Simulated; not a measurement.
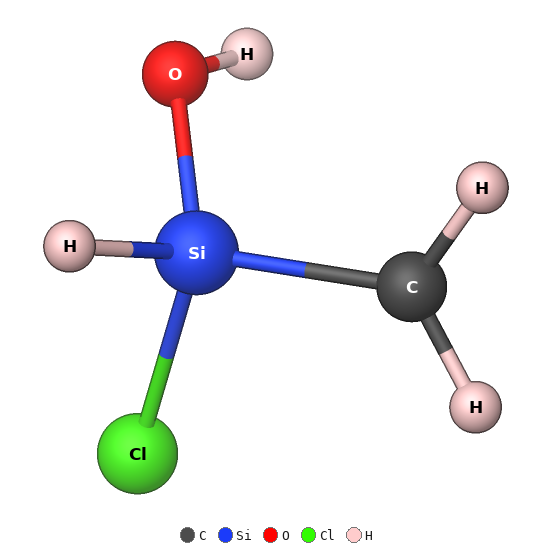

The structure as it stands in the input.

Input file:

```yaml
crystal:
  periodic: [false, false, false]
  atoms:
    - {symbol: C, position_ang: [-1.095900, 0.675213, -0.093384]}
    - {symbol: Si, position_ang: [0.607679, 0.008459, -0.185770]}
    - {symbol: O, position_ang: [1.019163, -0.851411, 1.143479]}
    - {symbol: Cl, position_ang: [0.705960, -1.158156, -1.881907]}
    - {symbol: H, position_ang: [-1.782984, 0.653818, -0.932590]}
    - {symbol: H, position_ang: [-1.472600, 1.157844, 0.804282]}
    - {symbol: H, position_ang: [1.647903, 1.050508, -0.297529]}
    - {symbol: H, position_ang: [0.462978, -1.593276, 1.387519]}
basis:
  gaussian: {orbitals: "6-31G*"}
magnetization: {spin_polarized: true, initial_magnetization: 1}
hamiltonian: {xc: {name: PBE}}
md: {timestep: 1 fs, n_steps: 50, ensemble: nve, temperature: 1500, initial_velocities: maxwell_boltzmann, seed: 36}
```

Command:

```sh
dft run in.yaml --threads 4 --pin off --events-out ev --progress --plain --max-ram 10444MiB
```

Result (its end):

```
mean field -23535.53723576 eV, -864.9150404541 hartree, gradient 2.2e-5 eV, S^2 0.753629; 1 other end points of the search recorded, 0 dependent functions left out
the calculation of the forces begins
reference -23535.53726640 eV, -864.9150415801 hartree; 25, 24 occupied and 51, 52 virtual orbitals, 911 factors
md step    50: t =    50.00 fs  T =   528.0 K  F+E_penalty+E_count = -23535.53723576 eV  E_kin = 0.409487 eV  conserved = -23535.12774872 eV  (32 SCF iters)
Total energy: -23535.53726640 eV, -864.9150415801 hartree
Atom 0 at    -1.168349     0.776936     0.204575 Å, force     1.787671     2.928579    -2.970418 eV/Å
Atom 1 at     0.548671     0.054114    -0.236468 Å, force     0.365785     0.680985     0.675376 eV/Å
Atom 2 at     0.983898    -0.779718     1.137144 Å, force    -1.463943    -2.559964     0.616871 eV/Å
Atom 3 at     0.799482    -1.276283    -1.954829 Å, force    -0.344015     0.995245     0.850808 eV/Å
Atom 4 at    -1.316693     1.880432    -0.290156 Å, force     0.024225    -2.438865     1.354069 eV/Å
Atom 5 at    -2.041989     0.314476     0.594457 Å, force    -0.892523    -0.590782     0.476657 eV/Å
Atom 6 at     1.674261     1.175020    -0.126662 Å, force    -1.142516    -0.855373    -0.718960 eV/Å
Atom 7 at     0.317756    -1.568732     1.311318 Å, force     1.665315     1.840175    -0.284402 eV/Å
Dipole moment:    -0.496585     0.100908     0.202126 e Å
```

The run converged.

Run time: the run behind this (8 atoms in its input) needed 32 s of wall time on 4 threads of Intel Xeon Platinum 8581C. The host was shared, so the time is rough. The program was a development build.
